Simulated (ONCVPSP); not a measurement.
# An ONCV potential for zinc, from input to tests

Task: generate the file, and judge it by its errors in other configurations, its logarithmic derivatives, its ghosts and its cutoff.

Program: ONCVPSP 4.0.1. Reference atom: LDA (Perdew-Wang 92), scalar-relativistic, spherical and spin-unpolarised. All values are calculated.

### 1 Settings

The settings as typed:

* element: zinc (Zn, Z = 30)
* type: optimised norm-conserving Vanderbilt (ONCV)
* frozen core: [Ar]
* valence charge: 12
* reference configuration: 3d10 4s1.5 4p0.5
* partial waves: 4s: rc 1.65 bohr, ncon 4, nbas 7, qcut 4.9 1/bohr, 3 projectors, debl 3.2 Ha; 4p: rc 2.35 bohr, ncon 3, nbas 7, qcut 3.1 1/bohr, 1 projector; 3d: rc 0.70 bohr, ncon 5, nbas 10, qcut 15.5 1/bohr, 2 projectors, debl 0.7 Ha
* local potential: polynomial inside 0.55 bohr (lpopt 2, dvloc0 -1 Ha)
* core correction: not asked for

An earlier all-electron run gives the scale for the radii.

All-electron outer shells of the reference configuration (LDA (PZ), scalar-relativistic, ld1.x):

```csv
shell,level (eV),outermost node (bohr),outermost maximum (bohr)
3s,-129.79,0.28,0.59
3p,-84.43,0.25,0.59
3d,-11.57,–,0.56
4s,-6.99,0.85,2.06
4p,-1.81,0.92,2.93
```

### 2 Generating the potential

File Zn.dat:

```
# ATOM AND REFERENCE CONFIGURATION
# atsym  z   nc   nv     iexc    psfile
  Zn 30.00    5    3  -001012      upf
#
#   n    l    f
    1    0    2.00
    2    0    2.00
    2    1    6.00
    3    0    2.00
    3    1    6.00
    3    2   10.00
    4    0    1.50
    4    1    0.50
#
# PSEUDOPOTENTIAL AND OPTIMIZATION
# lmax
    2
#
#   l,   rc,      ep,       ncon, nbas, qcut
    0    1.65    0.00    4    7    4.90
    1    2.35    0.00    3    7    3.10
    2    0.70    0.00    5   10   15.50
#
# LOCAL POTENTIAL
# lloc, lpopt,  rc(5),   dvloc0
    4    2    0.55   -1.00
#
# VANDERBILT-KLEINMAN-BYLANDER PROJECTORs
# l, nproj, debl
    0    3    3.20
    1    1    2.30
    2    2    0.70
#
# MODEL CORE CHARGE
# icmod, fcfact, rcfact
    0    0.00    0.00
#
# LOG DERIVATIVE ANALYSIS
# epsh1, epsh2, depsh
   -2.00    5.00    0.02
#
# OUTPUT GRID
# rlmax, drl
    6.00    0.01
#
# TEST CONFIGURATIONS
# ncnf
    4
# nvcnf
#   n    l    f
    3
    3    2   10.00
    4    0    2.00
    4    1    0.00
#
    3
    3    2   10.00
    4    0    1.00
    4    1    0.00
#
    3
    3    2   10.00
    4    0    0.00
    4    1    0.00
#
    3
    3    2    8.00
    4    0    0.00
    4    1    0.00
#
```

Started as:

```
$ oncvpsp.x < Zn.dat > Zn.out
```

Output in Zn.out (without the consistency checks and plot data):

```text
ONCVPSP  (Optimized Norm-Conservinng Vanderbilt PSeudopotential)
scalar-relativistic version 4.0.1

#   n    l    f        energy (Ha)
    1    0    2.00    -3.4942654E+02
    2    0    2.00    -4.2529560E+01
    2    1    6.00    -3.6917336E+01
    3    0    2.00    -4.7699803E+00
    3    1    6.00    -3.1029887E+00
    3    2   10.00    -4.2535364E-01
    4    0    1.50    -2.5673483E-01
    4    1    0.50    -6.6260542E-02

Reference configufation results
  iterations    36
  all-electron total energy (Ha)   -1.79322686D+03

Begin loop to  construct optimized pseudo wave functions
and semi-local pseudopoentials for all angular momenta

   Wellstate for l =  0  n =  6
     eigenvalue =   2.9433
     asymptotic potential =   3.4433
     half-point radius =  3.3561

   Wellstate for l =  0  n =  7
     eigenvalue =   6.1433
     asymptotic potential =   6.6433
     half-point radius =  3.1330

Calculating optimized projector #   1

 for l=   0

    Fraction of norm inside rc  0.168443
    Optimizing pswf for qcut=   4.90 a_B^-1,  ecut=  11.99 Ha
    Residual kinetic energy error=  1.69D-04 Ha

    Energy error per electron        Cutoff
         Ha          eV             Ha
         0.01000     0.27211        3.97
         0.00100     0.02721        6.32
         0.00010     0.00272       22.79
         0.00001     0.00027       45.54

Calculating optimized projector #   2

 for l=   0

    Fraction of norm inside rc  0.108252
    Optimizing pswf for qcut=   4.90 a_B^-1,  ecut=  11.99 Ha
    Residual kinetic energy error=  2.74D-03 Ha

    Energy error per electron        Cutoff
         Ha          eV             Ha
         0.01000     0.27211        9.75
         0.00100     0.02721       14.23
         0.00010     0.00272       47.04
         0.00001     0.00027       62.78

Calculating optimized projector #   3

 for l=   0

    Fraction of norm inside rc  0.074458
    Optimizing pswf for qcut=   4.90 a_B^-1,  ecut=  11.99 Ha
    Residual kinetic energy error=  2.24D-02 Ha

    Energy error per electron        Cutoff
         Ha          eV             Ha
         0.01000     0.27211       12.76
         0.00100     0.02721       15.03
         0.00010     0.00272       60.57
         0.00001     0.00027       86.16

Calculating optimized projector #   1

 for l=   1

    Fraction of norm inside rc  0.177384
    Optimizing pswf for qcut=   3.10 a_B^-1,  ecut=   4.81 Ha
    Residual kinetic energy error=  9.32D-05 Ha

    Energy error per electron        Cutoff
         Ha          eV             Ha
         0.01000     0.27211        0.99
         0.00100     0.02721        1.72
         0.00010     0.00272        4.84
         0.00001     0.00027       26.03

   Wellstate for l =  2  n =  4
     eigenvalue =   0.2746
     asymptotic potential =   0.7746
     half-point radius =  6.8970

Calculating optimized projector #   1

 for l=   2

    Fraction of norm inside rc  0.429303
    Optimizing pswf for qcut=  15.52 a_B^-1,  ecut= 120.39 Ha
    Residual kinetic energy error=  1.06D-02 Ha

    Energy error per electron        Cutoff
         Ha          eV             Ha
         0.01000     0.27211      121.16
         0.00100     0.02721      625.05
         0.00010     0.00272      768.93
         0.00001     0.00027      837.38

Calculating optimized projector #   2

 for l=   2

    Fraction of norm inside rc  0.019867
    Optimizing pswf for qcut=  15.52 a_B^-1,  ecut= 120.39 Ha
    Residual kinetic energy error=  5.01D-04 Ha

    Energy error per electron        Cutoff
         Ha          eV             Ha
         0.01000     0.27211       81.65
         0.00100     0.02721      112.17
         0.00010     0.00272      198.08
         0.00001     0.00027      854.64

Construct Vanderbilt / Kleinmman-Bylander projectors

B matrix Hermiticity error, ll=   0
   1   2   -1.5671E-04
   1   3    2.7663E-04
   2   3    1.7979E-04

  Orthonormal projector coefficients  1.7246E+01 -6.4579E+00  4.9073E+00

B matrix Hermiticity error, ll=   2
   1   2    5.2324E-05

  Orthonormal projector coefficients -4.1001E+02 -1.4816E+01

Pseudoatom total energy  -62.496858

Diagnostic tests using Vanderbilt-Kleinman-Bylander pseudopotentials
  1 or more projectors used as specified by nproj input data

   l    rcore       rmatch      e in        delta e   norm test  slope test

   0   1.6510707   1.7012008  -0.2567348   0.0000001   1.0000288   1.0000220
run_diag: lschvkbbe ERROR   2   1   0  60  2.94326517E+00  2.59893865E+00
   0   1.6510707   1.7012008   2.9432652  -0.3443265   0.0939622   0.2308239
run_diag: lschvkbbe ERROR   3   2   0  60  6.14326517E+00  5.47893865E+00
   0   1.6510707   1.7012008   6.1432652  -0.6643265   0.4797634   0.3225546

   1   2.3639839   2.4357596  -0.0662605   0.0000104   1.0000733   0.9996483

   2   0.7018664   0.7231765  -0.4253536   0.0000506   1.0001878   1.0001260
   2   0.7018664   0.7231765   0.2746464   0.0000024   1.0004199   1.0004199

 Testing for bound ghosts
   n   l    E NL Schr. Eq   E Basis Diag.   E Cutoff

       0                       -5.222940     95.25  WARNING - GHOST(-)
   1   0       -0.256735       -0.229903     95.25

       1                       -2.544169     27.27  WARNING - GHOST(-)
   2   1       -0.066250       -0.047931     27.27

   3   2       -0.425303       -0.334350   1123.38

 Testing for highly-localized positive-energy ghosts
       l    <radius>/rc     E Basis Diag.   E Cutoff

       0        0.810050       14.549681     95.25  WARNING - GHOST(+)

       2        0.369141      351.661475   1123.38  WARNING - GHOST(+)

Test configuration 0

   n   l     f        eae           eps        diff
   1   0  2.0000 -349.42653740
   2   0  2.0000  -42.52955984
   2   1  6.0000  -36.91733606
   3   0  2.0000   -4.76998027
   3   1  6.0000   -3.10298869
   3   2 10.0000   -0.42535364   -0.42530301    5.06D-05
   4   0  1.5000   -0.25673483   -0.25673478    5.65D-08
   4   1  0.5000   -0.06626054   -0.06625011    1.04D-05

    Total energies and differences
      AE_ref= -1.79322686D+03  AE_tst= -1.79322686D+03  dif=  0.00D+00
      PS_ref= -6.24968580D+01  PS_tst= -6.24968580D+01  dif=  7.11D-14
      PSP excitation error= -7.11D-14

Test configuration 1

   n   l     f        eae           eps        diff
   1   0  2.0000 -349.38344836
   2   0  2.0000  -42.48855167
   2   1  6.0000  -36.87619621
   3   0  2.0000   -4.72695777
   3   1  6.0000   -3.05987436
   3   2 10.0000   -0.38309772   -0.38368419   -5.86D-04
   4   0  2.0000   -0.22856357   -0.22851436    4.92D-05

    Total energies and differences
      AE_ref= -1.79322686D+03  AE_tst= -1.79332020D+03  dif= -9.33D-02
      PS_ref= -6.24968580D+01  PS_tst= -6.25902137D+01  dif= -9.34D-02
      PSP excitation error=  1.44D-05

Test configuration 2

   n   l     f        eae           eps        diff
   1   0  2.0000 -349.74329990
   2   0  2.0000  -42.84098997
   2   1  6.0000  -37.22927650
   3   0  2.0000   -5.08534615
   3   1  6.0000   -3.41867902
   3   2 10.0000   -0.73944773   -0.73787959    1.57D-03
   4   0  1.0000   -0.52704220   -0.52732080   -2.79D-04

    Total energies and differences
      AE_ref= -1.79322686D+03  AE_tst= -1.79294594D+03  dif=  2.81D-01
      PS_ref= -6.24968580D+01  PS_tst= -6.22158227D+01  dif=  2.81D-01
      PSP excitation error= -1.16D-04

Test configuration 3

   n   l     f        eae           eps        diff
   1   0  2.0000 -350.15965261
   2   0  2.0000  -43.24567287
   2   1  6.0000  -37.63496647
   3   0  2.0000   -5.49784886
   3   1  6.0000   -3.83154102
   3   2 10.0000   -1.14754769   -1.14202831    5.52D-03

    Total energies and differences
      AE_ref= -1.79322686D+03  AE_tst= -1.79225640D+03  dif=  9.70D-01
      PS_ref= -6.24968580D+01  PS_tst= -6.15257177D+01  dif=  9.71D-01
      PSP excitation error= -6.87D-04

Test configuration 4

psatom: WARNING lschvkbb convergence error n,l,iter=   2   1   3
ea(ii),et,emin,emax -6.625011E-02 -7.287512E-02 -7.287512E-02 -7.287512E-02
run_config: WARNING for fully non-local PS atom, stg. 1
 WARNING no output for configuration 5
```

Wall time 3.2 s (1 thread of Intel Xeon 6975P-C, shared host).

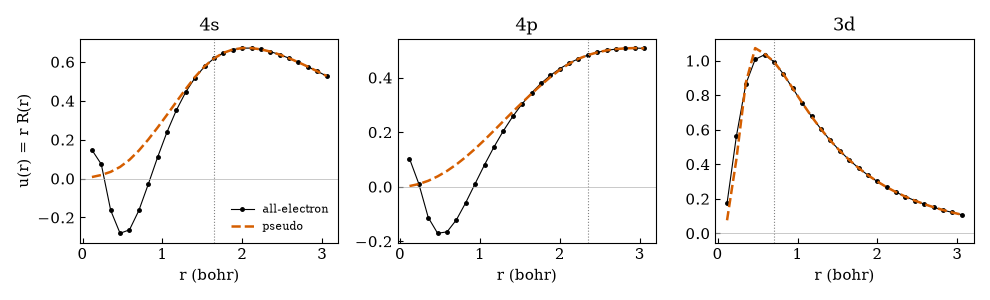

All-electron and pseudo partial waves (4s, 4p, 3d), with the matching radii dotted. The curves join 26 sampled radii, too few to resolve the innermost nodes.

### 3 The configuration tests of the same run

1 test gave no usable energy difference (3d8 4s0 4p0).

Excitation and ionisation energies from 3d10 4s1.5 4p0.5, with the error of the potential.

| valence configuration | charge | ΔE all-electron (eV) | error AE − PS (meV) |
| --- | --- | --- | --- |
| 3d10 4s2 4p0 | 0 | -2.540 | +0.4 |
| 3d10 4s1 4p0 | +1 | 7.644 | -3.2 |
| 3d10 4s0 4p0 | +2 | 26.407 | -19 |

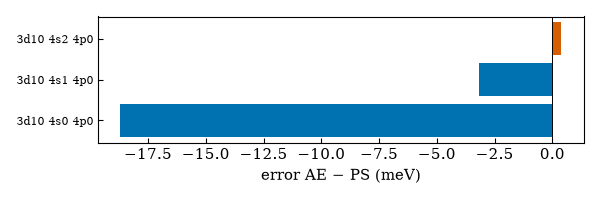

Error of the potential in each test configuration.

### 4 Does it scatter like the atom?

Taken from the files of the generation run. The phase is arctan(r·R′/R) of the radial function R, unwrapped, with energies in Ha. A pole is an energy at which the radial function vanishes at the test radius. The pseudo phase is shifted by a multiple of π to meet the all-electron one at the reference energy. Levels narrower than the energy grid can be missing from the poles. The last column is the largest difference on the grid between −0.5 and +0.5 Ha.

| channel | radius (bohr) | reference (Ha) | poles AE | poles PS | window around the reference with phases within 0.05 rad (Ha) | largest difference near zero (rad) |
| --- | --- | --- | --- | --- | --- | --- |
| s | 1.67 | -0.26 | 3.45 | 3.45 | the whole range | 0.000 |
| p | 2.39 | -0.07 | 1.26 | 1.20, 4.91 | below 1.8 | 0.003 |
| d | 0.71 | -0.43 | none | none | the whole range | 0.000 |

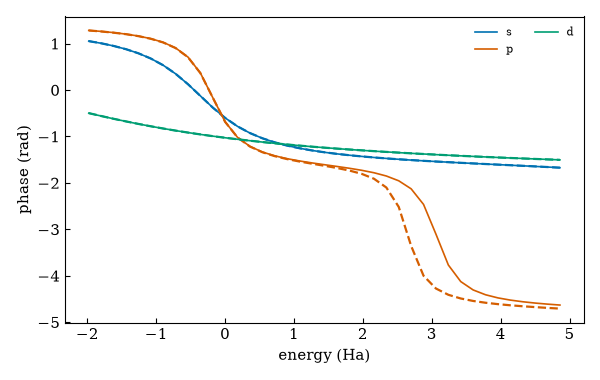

Phases by channel: all-electron solid, pseudo dashed.

### 5 Plane-wave cutoff and ghosts

From the same output: the cutoffs (Ha) at which the residual kinetic energy of the hardest occupied pseudo-wave falls to 1 and 0.1 mHa per electron are 625 Ha and 769 Ha.

The program's own ghost test: GHOST(-) flagged for s at -142.1 eV, p at -69.2 eV; GHOST(+) flagged for s at 395.9 eV, d at 9569.2 eV.

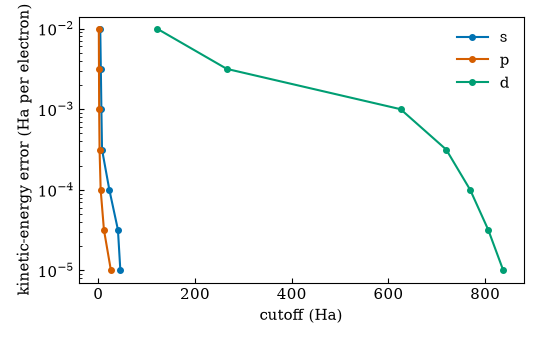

Convergence profile of the first projector's wave in each channel.

### 6 Summary of results

| quantity | value |
| --- | --- |
| cutoffs for 1 and 0.1 mHa per electron, occupied waves | 625 Ha and 769 Ha |
| bound ghosts | s at -142.12 eV, p at -69.23 eV |
| GHOST(+) flags | s at 396 eV, d at 9569 eV |
| largest test error (AE − PS) | -19 meV, for 3d10 4s0 4p0 (1 test unsolved) |
| largest phase difference near zero energy, channels read | 0.003 rad |

In words: A bound ghost (s, p) makes it unfit for use: electrons can fall into a state that the atom doesn't have. The worst unpolarised test, 3d10 4s0 4p0, is off by 19 meV on 26.4 eV; by total energies transferability rates as good where solved. Atomic tests can pass in spite of a ghost, since they solve only for the levels asked. Of the tests 1 gave no usable energy difference, which is a warning in itself. By its cutoff, 625 Ha for the looser tolerance, it is very hard. At the looser tolerance the 3d wave is the slowest; 4s needs 6 Ha. Near zero energy the phases of the channels with partial waves agree within 0.003 rad. The program also flags highly localised states, GHOST(+) (s, d).
